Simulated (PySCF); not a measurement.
## Electronic structure of C3H10B4 in real space

The calculation's input:

```
{"job": {"kind": "nmr", "xc": "PBE0", "basis": "pcSseg-1", "pop": false}, "charge": 0, "multiplicity": 1}
C     -1.124959    -0.980666    -0.390398
B     -1.646903     0.200196     0.385383
B      0.345349     0.706781    -1.658019
B     -0.691924     1.523223     0.088857
B      0.194472    -0.242578     0.327931
C      0.021933    -0.700648    -1.276272
H     -1.425489    -2.016265    -0.292409
H     -2.505173     0.064053     1.176139
H      1.315338     1.085441    -2.189675
H      0.488057     1.372920     0.400130
C      1.284138    -0.791817     1.347674
H      1.314451    -1.880349     1.335624
H      1.070567    -0.495795     2.373898
H      2.293183    -0.447728     1.121112
H      0.544663    -1.562497    -1.676939
H     -0.940282     2.647159     0.327844
H     -0.537422     1.518570    -1.400881
```

Command:

```sh
OMP_NUM_THREADS=1 python ens_run.py task.json out
```

Geometry: GFN2-xTB.

These are results of PySCF 2.14.0, PBE0/pcSseg-1, SCF density, gas phase, non-relativistic, not measurements.

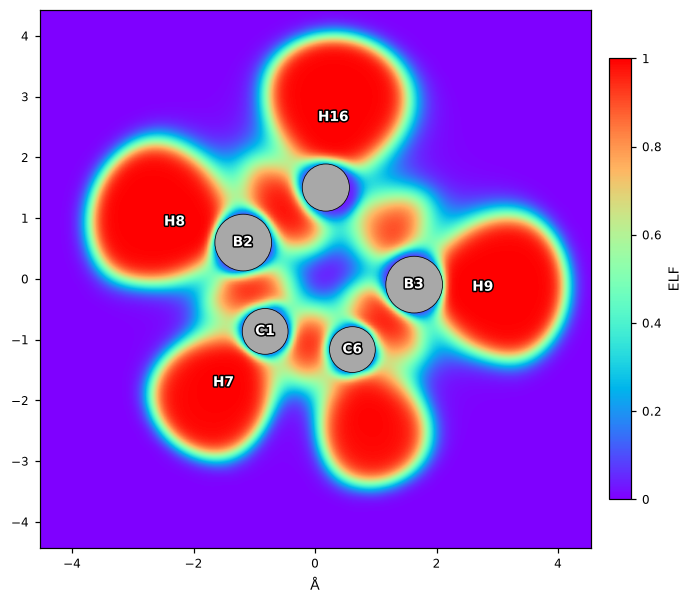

Figure 1. Electron localisation function on the plane of atoms B2, C1 and H7. Grey discs cover the atomic cores.

> Read the bonding off the picture.

The section cuts through C, B and H sites.
C–C (1.48 Å): the ELF peaks at about 0.90 between the atoms: a covalent bond.
C–B (1.49 Å): the ELF peaks at about 0.95 between the atoms, as expected for localised, covalent bonding.
C–H (1.08 Å): the ELF climbs to about 1 towards the hydrogen, as it does in any bond to H; an ordinary covalent bond to hydrogen.

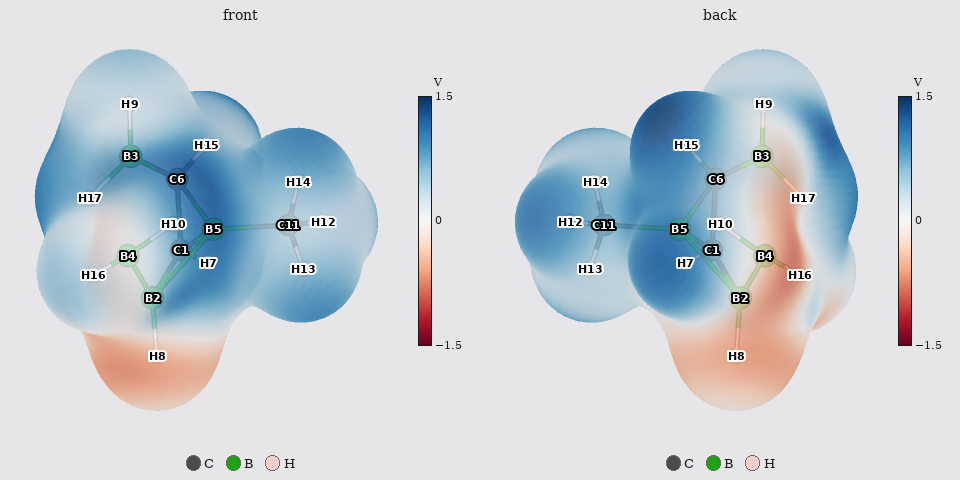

Figure 2. The molecular electrostatic potential painted on the density surface at 0.004 e/bohr³, seen from the front and from behind; red is negative and blue positive.

> Where is the surface potential most negative and most positive?

The most negative region (about −0.8 V) lies over C1, the most positive (about +1.4 V) over H15.

Run time: the PBE0/pcSseg-1 NMR shielding run behind this (17 atoms in its input) needed 24 s on one thread of Arm Neoverse V2, with a peak memory of 0.78 GiB. The host was shared with other jobs, which can slow a run.
